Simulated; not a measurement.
A series of calculations on BH2Cl2F

**1. Relaxation**

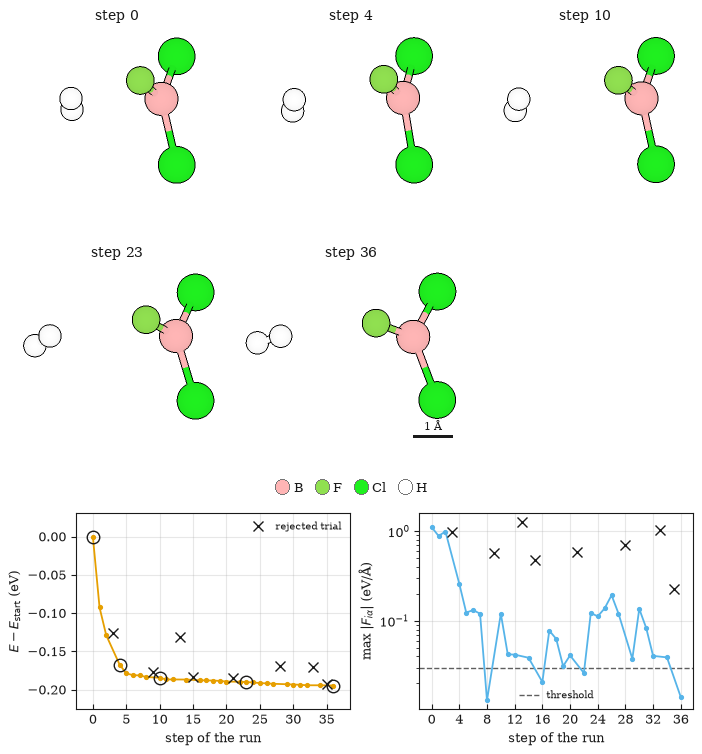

Frames of a relaxation of BH$_{2}$Cl$_{2}$F, marked on the history of the run. A ball-and-stick model, seen at a tilt.

The run was meant to prepare an end point of a later path (reaction) calculation, from a guessed geometry; whether the relaxed structure still is that end point isn't judged here.

Level of theory: RKS BHLYP/6-31G*. Set-up: no spin polarisation; force threshold 0.03 eV/Å; at most 50 steps.

What happens along the run?

Over 28 accepted moves (36 points after the start) the energy falls by 0.195 eV. Largest force component: 1.1 eV/Å at the start, 0.014 eV/Å at the end. The line search rejected the trial steps at points 3, 9, 13, 15, 21, 28, 33, 35 of the run, counted from 0. The forces were under the threshold at step 8 (counted from 0), but the run went on from there. An H atom moves most after the best rigid fit: 1.27 Å. By element the largest moves are H 1.27 Å, Cl 0.70 Å, B 0.46 Å, F 0.37 Å. Near-neighbour distances that change, for instance: H–H 0.703 → 0.735 Å, B–F 1.311 → 1.304 Å. The run took 94 s on 1 thread of Arm Neoverse V2, with other jobs on the host, peak memory 0.14 GiB. From step 0 to 4: an H atom moves most (0.36 Å), energy −0.167 eV. From step 4 to 10: an H atom moves most (0.29 Å), energy −0.017 eV. From step 10 to 23: an H atom moves most (0.33 Å), energy −0.006 eV. From step 23 to 36: an H atom moves most (0.33 Å), energy −0.004 eV.

| step | E − E(0), eV | largest force component, eV/Å | note |
| --- | --- | --- | --- |
| 0 | 0.0000 | 1.1175 |  |
| 1 | -0.0926 | 0.8905 |  |
| 2 | -0.1288 | 0.9949 |  |
| 3 | -0.1261 | 0.9816 | rejected |
| 4 | -0.1672 | 0.2598 |  |
| 5 | -0.1786 | 0.1237 |  |
| 6 | -0.1811 | 0.1321 |  |
| 7 | -0.1814 | 0.1202 |  |
| 8 | -0.1835 | 0.0129 |  |
| 9 | -0.1773 | 0.5732 | rejected |
| 10 | -0.1845 | 0.1203 |  |
| 11 | -0.1866 | 0.0423 |  |
| 13 | -0.1311 | 1.2836 | rejected |
| 14 | -0.1868 | 0.0387 |  |
| 15 | -0.1836 | 0.4766 | rejected |
| 17 | -0.1879 | 0.0778 |  |
| 18 | -0.1881 | 0.0629 |  |
| 20 | -0.1894 | 0.0411 |  |
| 21 | -0.1847 | 0.5813 | rejected |
| 22 | -0.1897 | 0.0262 |  |
| 24 | -0.1906 | 0.1122 |  |
| 25 | -0.1914 | 0.1381 |  |
| 26 | -0.1918 | 0.1937 |  |
| 28 | -0.1688 | 0.7110 | rejected |
| 29 | -0.1929 | 0.0377 |  |
| 31 | -0.1936 | 0.0834 |  |
| 32 | -0.1942 | 0.0406 |  |
| 33 | -0.1701 | 1.0492 | rejected |
| 35 | -0.1923 | 0.2294 | rejected |
| 36 | -0.1946 | 0.0141 |  |

**2. Relaxation**

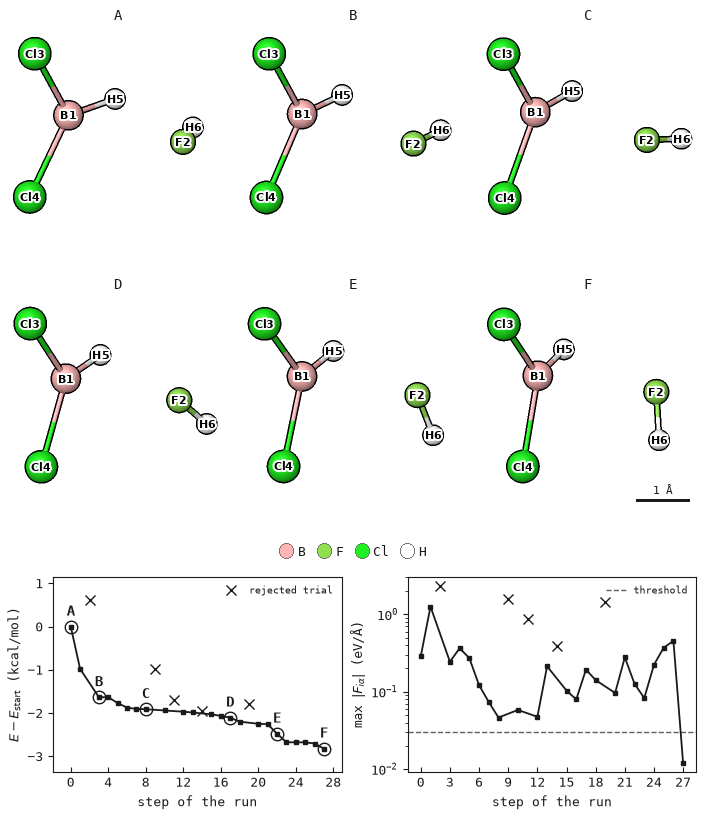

Frames of a relaxation of BH₂Cl₂F, marked on the history of the run. The picture is a ball-and-stick view, seen at a tilt.

The run was meant to prepare an end point of a later path (reaction) calculation, from a guessed geometry; whether the relaxed structure still is that end point isn't judged here.

Level of theory: RKS BHLYP/6-31G* in the program. Settings: no spin polarisation; force threshold 0.03 eV/Å; at most 50 steps.

### Describe the path.

The largest move after the best rigid fit is that of H6, 1.01 Å. Largest moves by element: H 1.01 Å, F 0.49 Å, Cl 0.45 Å, B 0.19 Å. Some distances before and after: B1–Cl4 1.738 → 1.760 Å, B1–H5 1.183 → 1.174 Å. Over 22 accepted moves (27 points after the start) the energy falls by 2.82 kcal/mol. Largest force component: 0.29 eV/Å at the start, 0.012 eV/Å at the end. The line search rejected the trial steps at points 2, 9, 11, 14, 19 of the run, counted from 0. Cost: 76 s on 1 thread of Arm Neoverse V2, with other jobs on the host, peak memory 0.14 GiB. From step 0 to 3: H6 moves most (0.27 Å), energy −1.63 kcal/mol. From step 3 to 8: H6 moves most (0.20 Å), energy −0.28 kcal/mol. From step 8 to 17: H6 moves most (0.30 Å), energy −0.20 kcal/mol. From step 17 to 22: H6 moves most (0.26 Å), energy −0.37 kcal/mol. From step 22 to 27: H6 moves most (0.31 Å), energy −0.35 kcal/mol.

| step | E − E(0), kcal/mol | largest force component, eV/Å | note |
| --- | --- | --- | --- |
| 0 | 0.00 | 0.2879 |  |
| 1 | -0.98 | 1.2597 |  |
| 2 | 0.61 | 2.3533 | rejected |
| 3 | -1.63 | 0.2444 |  |
| 4 | -1.63 | 0.3652 |  |
| 5 | -1.77 | 0.2714 |  |
| 6 | -1.87 | 0.1215 |  |
| 7 | -1.90 | 0.0734 |  |
| 8 | -1.91 | 0.0463 |  |
| 9 | -0.98 | 1.5813 | rejected |
| 10 | -1.94 | 0.0582 |  |
| 11 | -1.70 | 0.8620 | rejected |
| 12 | -1.97 | 0.0474 |  |
| 13 | -1.99 | 0.2130 |  |
| 14 | -1.96 | 0.3902 | rejected |
| 15 | -2.03 | 0.1035 |  |
| 16 | -2.06 | 0.0795 |  |
| 17 | -2.11 | 0.1934 |  |
| 18 | -2.20 | 0.1414 |  |
| 19 | -1.78 | 1.4497 | rejected |
| 20 | -2.25 | 0.0964 |  |
| 21 | -2.26 | 0.2780 |  |
| 22 | -2.48 | 0.1265 |  |
| 23 | -2.67 | 0.0828 |  |
| 24 | -2.68 | 0.2235 |  |
| 25 | -2.68 | 0.3708 |  |
| 26 | -2.70 | 0.4543 |  |
| 27 | -2.82 | 0.0118 |  |

**3. Path**

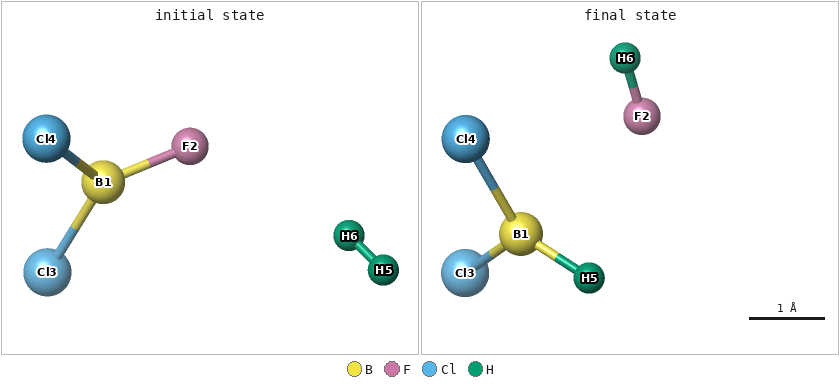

The two relaxed end points of a path for BH2Cl2F, made up at the start of BCl₂F and H2. Style: ball-and-stick. Shown from a free direction.

Level of theory: RKS BHLYP/6-31G*.

Set-up: 9 movable images; climbing image; force threshold 0.05 eV/Å; iteration limit 53.

Start:
```xyz
6

B     0.0297    0.5180   -0.4712
F     0.0074    0.4192    0.8292
Cl    1.5650    0.5765   -1.2898
Cl   -1.4769    0.5866   -1.3408
H    -0.0077   -2.6774    1.9818
H    -0.0061   -1.9489    1.8850
```

End:
```xyz
6

B     0.1781   -0.7001   -0.5059
F     0.1926   -0.2662    1.9148
Cl    1.5310    0.3017   -0.9462
Cl   -1.4636   -0.0838   -0.6586
H     0.3387   -1.8349   -0.2529
H    -0.6654    0.0574    2.0430
```

> Predict the minimum-energy path and its barrier.

Forward barrier 240.3 kJ/mol, backward barrier 109.8 kJ/mol, with image 6 at the top; the reaction energy is +130.5 kJ/mol. Breaking: B1–F2 (1.30 → 1.58 at the top → 2.46 Å), H5–H6 (0.73 → 1.05 at the top → 3.14 Å). Forming: B1–H5 (4.03 → 1.30 at the top → 1.17 Å), F2–H6 (2.59 → 1.15 at the top → 0.93 Å). The band converged in 46 iterations. The largest component of the band force went from 87 to 0.036 eV/Å. The climbing image converged on the top of the path. Its vibrational analysis gives one imaginary mode (1498i cm⁻¹), as a transition state must have.

Energies of the converged images:

```json
{"image": "0", "path (Å)": "0.00", "E (kJ/mol)": "0.0"}
{"image": "1", "path (Å)": "0.55", "E (kJ/mol)": "0.4"}
{"image": "2", "path (Å)": "1.10", "E (kJ/mol)": "0.9"}
{"image": "3", "path (Å)": "1.65", "E (kJ/mol)": "3.6"}
{"image": "4", "path (Å)": "2.20", "E (kJ/mol)": "22.2"}
{"image": "5", "path (Å)": "2.75", "E (kJ/mol)": "100.0"}
{"image": "6", "path (Å)": "3.30", "E (kJ/mol)": "240.3"}
{"image": "7", "path (Å)": "3.97", "E (kJ/mol)": "154.0"}
{"image": "8", "path (Å)": "4.63", "E (kJ/mol)": "134.6"}
{"image": "9", "path (Å)": "5.30", "E (kJ/mol)": "133.1"}
{"image": "10", "path (Å)": "5.97", "E (kJ/mol)": "130.5"}
```

The geometry at the top of the path:

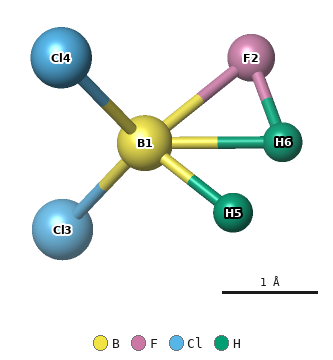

Limits of the set-up: the start holds two separate molecules, 2.6 Å apart at their closest, whose relative position is a soft coordinate and is computed without a dispersion correction.

Cost: 16 min on 1 thread of Arm Neoverse V2 (shared host), peak memory 0.14 GiB.
